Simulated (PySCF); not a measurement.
# Excited-state calculation of C6H3F3O

- system: C6H3F3O
- method: TDA wB97X-D/def2-SVPD, vertical, gas phase, core orbitals frozen in the response (PySCF 2.14.0)

The geometry comes from this level: GFN2-xTB. It belongs to a series of runs on one base structure; here: wB97X-D/def2-SVPD; 6 states, TDA; grid level 4.

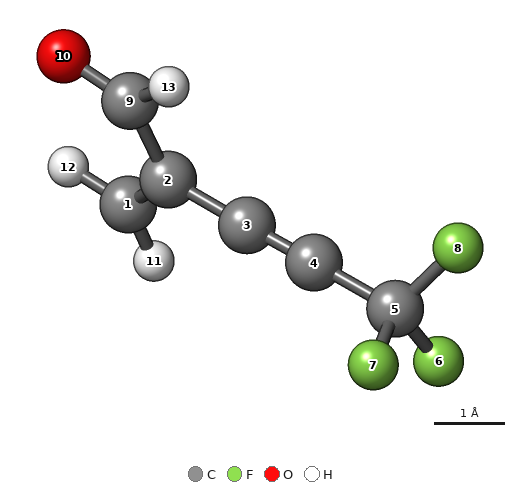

Figure 1. The structure (ball-and-stick view, seen at an oblique angle; atoms are numbered from 1 in the order of the input). Bond lengths as drawn: C–C 1.20 to 1.49 Å, C–F 1.34 Å, C–H 1.08 to 1.10 Å and C–O 1.20 Å.

### The input
```
{"job": {"kind": "uv", "xc": "wB97X-D", "basis": "def2-SVPD", "nstates": 6, "ntriplets": 5, "tda": true, "grid": 4}, "charge": 0, "multiplicity": 1}
C     -2.117461    -0.962005    -0.071848
C     -1.270133     0.073070    -0.023295
C      0.132270    -0.090832    -0.000403
C      1.331234    -0.191204     0.020650
C      2.777015    -0.343736     0.041198
F      3.158359    -1.575065    -0.332857
F      3.288606    -0.133809     1.264438
F      3.385740     0.520302    -0.786113
C     -1.785290     1.469299     0.010297
O     -2.950737     1.750453    -0.001719
H     -1.781610    -1.984176    -0.096864
H     -3.178265    -0.770824    -0.089013
H     -0.994116     2.239015     0.047802
```

The first line tells a small driver script what to run in PySCF; the rest is the geometry in Å.

Machine: 1 CPU thread, shared host.

Run as:
```bash
OMP_NUM_THREADS=1 python <driver script> task.json out
```

### Output
```
coarse grid: 12720 points
cycle   1  E = -604.0989798741  dE =  2.033e+00  |g| = 1.207e+00  |ddm| = 9.776e+00
cycle   2  E = -603.8949000843  dE =  2.041e-01  |g| = 1.680e+00  |ddm| = 5.308e+00
cycle   3  E = -604.3857006861  dE = -4.908e-01  |g| = 1.778e-01  |ddm| = 3.536e+00
cycle   4  E = -604.3909625958  dE = -5.262e-03  |g| = 7.810e-02  |ddm| = 4.734e-01
cycle   5  E = -604.3920016133  dE = -1.039e-03  |g| = 2.247e-02  |ddm| = 1.714e-01
cycle   6  E = -604.3921048358  dE = -1.032e-04  |g| = 8.474e-03  |ddm| = 6.699e-02
cycle   7  E = -604.3921234946  dE = -1.866e-05  |g| = 3.181e-03  |ddm| = 2.636e-02
cycle   8  E = -604.3921266293  dE = -3.135e-06  |g| = 6.105e-04  |ddm| = 1.151e-02
final grid: 333544 points
cycle   9  E = -604.4807628497  dE = -1.599e-04  |g| = 8.158e-03  |ddm| = 4.242e-01
cycle  10  E = -604.4807665436  dE = -3.694e-06  |g| = 7.993e-03  |ddm| = 3.838e-02
cycle  11  E = -604.4807757310  dE = -9.187e-06  |g| = 9.232e-04  |ddm| = 8.018e-03
cycle  12  E = -604.4807758799  dE = -1.490e-07  |g| = 6.007e-04  |ddm| = 4.707e-03
cycle  13  E = -604.4807759495  dE = -6.955e-08  |g| = 2.560e-04  |ddm| = 1.479e-03
cycle  14  E = -604.4807759647  dE = -1.527e-08  |g| = 3.881e-05  |ddm| = 6.514e-04
cycle  15  E = -604.4807759655  dE = -7.788e-10  |g| = 1.883e-05  |ddm| = 2.640e-04
```

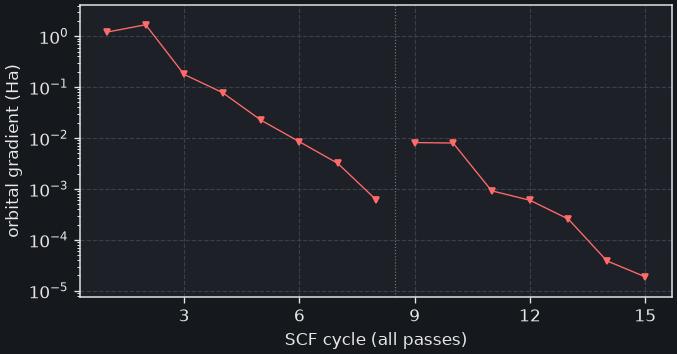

Figure 2. Convergence of the self-consistent field: orbital gradient against the SCF cycle. The dotted line marks the change from a coarse to the final integration grid. The first 8 cycles use a coarse grid, the final grid takes over at cycle 9, and the field converges after 15 cycles in all.

```
converged SCF energy = -604.4807759655

Static polarisability (au): isotropic 78.878, principal 50.124 73.084 113.427

Singlet excitations
state   eV       nm        f      main configurations
  1   3.6921    335.8   0.00022   H-1->L 0.86, H-1->L+1 0.10
  2   5.4143    229.0   0.00080   H-2->L 0.77, H-1->L+1 0.09
  3   5.4216    228.7   0.22403   H->L 0.87
  4   6.0764    204.0   0.00001   H->L+2 0.89
  5   6.4806    191.3   0.06612   H->L+1 0.59, H-2->L+2 0.16, H-1->L+2 0.11
  6   6.4937    190.9   0.00085   H-1->L+1 0.71, H-2->L 0.12

Triplet excitations (Tamm-Dancoff, eV): 3.0618 3.2174 5.1229 5.1267 5.6685
```

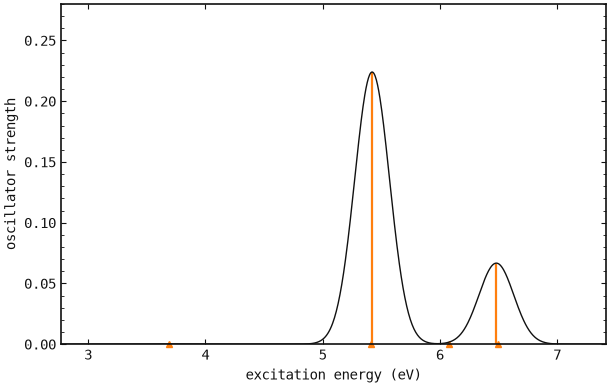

Figure 3. Computed excitations as sticks (degenerate states added up, dark ones marked on the axis), with a Gaussian envelope of 0.35 eV full width at half maximum, scaled to the tallest. Of the 6 states the lowest lies at 3.69 eV (f = 0.000); the strongest line is at 5.42 eV, or 229 nm (f = 0.224).

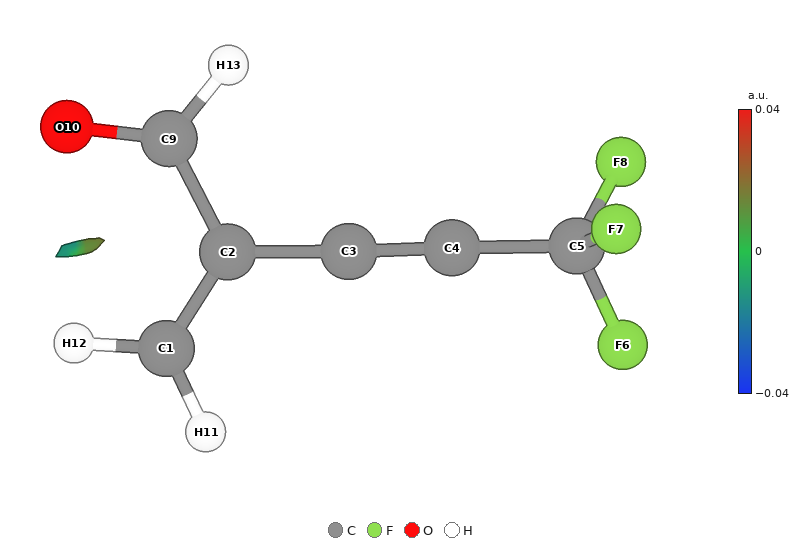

Figure 4. Non-covalent interaction (NCI) plot: the surface where the reduced density gradient is 0.5, for densities under 0.05 a.u., coloured by sign(λ₂)ρ; seen face on.

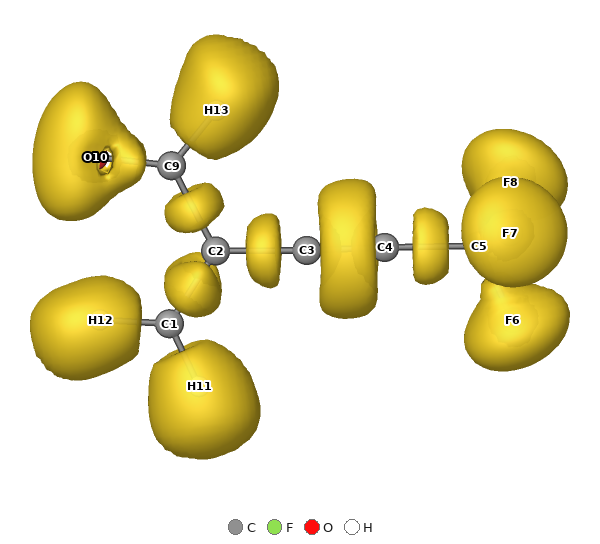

Figure 5. Isosurface of the ELF at 0.75 (yellow), seen face on. Only the valence region is drawn (cores and ρ < 0.01 e/Å³ removed). Profiles from the grid: C–O (1.20 Å): the ELF peaks at about 0.90 between the atoms; a double or triple bond. C–C (1.20 Å): the ELF peaks at about 0.90 between the atoms (a double or triple bond).

### Summary

```json
{"quantity": "outcome", "value": "converged"}
{"quantity": "total energy", "value": "−604.480776 hartree"}
{"quantity": "HOMO", "value": "−10.13 eV"}
{"quantity": "LUMO", "value": "−1.19 eV"}
{"quantity": "dipole moment", "value": "1.78 D"}
{"quantity": "mean polarisability", "value": "78.88 a.u."}
{"quantity": "lowest singlet excitation", "value": "3.69 eV"}
{"quantity": "wall time", "value": "3.3 min"}
{"quantity": "peak memory", "value": "1.1 GiB"}
```

Settings chosen away from the usual ones: wB97X-D/def2-SVPD; 6 states, TDA; grid level 4.
